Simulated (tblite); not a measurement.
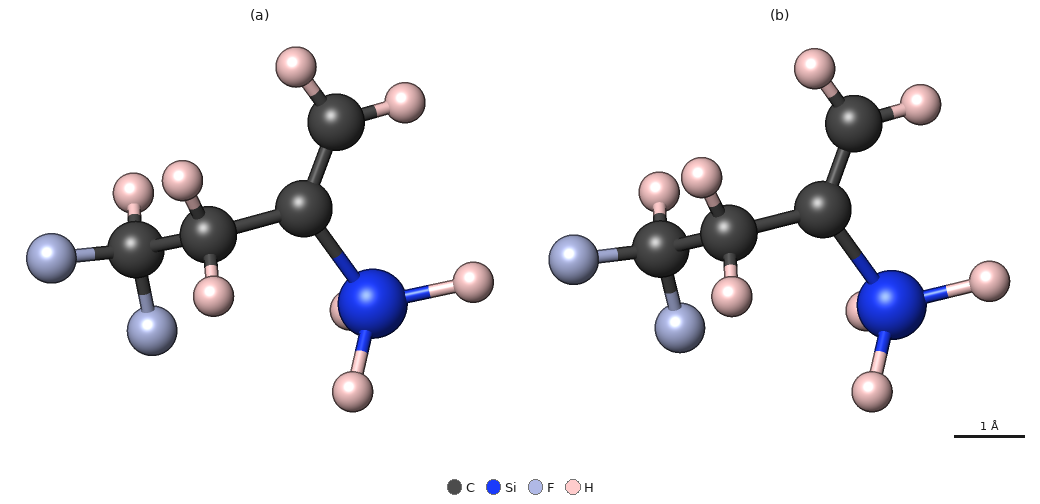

The structure of C₄H₈F₂Si before (left) and after (right) a relaxation, at one scale.

Style: ball-and-stick. Shown at a tilt.

All numbers below come from GFN2-xTB geometry optimisation, gas phase (tblite 0.8.0). 

Q: Summarise the run.

A: After 37 geometry steps the energy has fallen by 8.77 kJ/mol. The largest move after the best rigid fit is that of an F atom, 0.12 Å. Largest moves by element: F 0.12 Å, H 0.09 Å, C 0.08 Å, Si 0.03 Å. Among the contacts that change: H–Si 1.497 → 1.464 Å, C–Si 1.871 → 1.896 Å, C–C 1.524 → 1.505 Å, C–C 1.539 → 1.520 Å. Among the angles between lasting bonds that change: C–C–C 114.3° → 110.7°, H–C–H 105.9° → 108.9°, C–C–F 108.3° → 110.9°.

Run time: the GFN2-xTB geometry optimisation behind this (15 atoms in its input) needed 0.36 s of wall time on one thread of Arm Neoverse N1, with a peak memory of 0.18 GiB. The host was shared with other jobs.
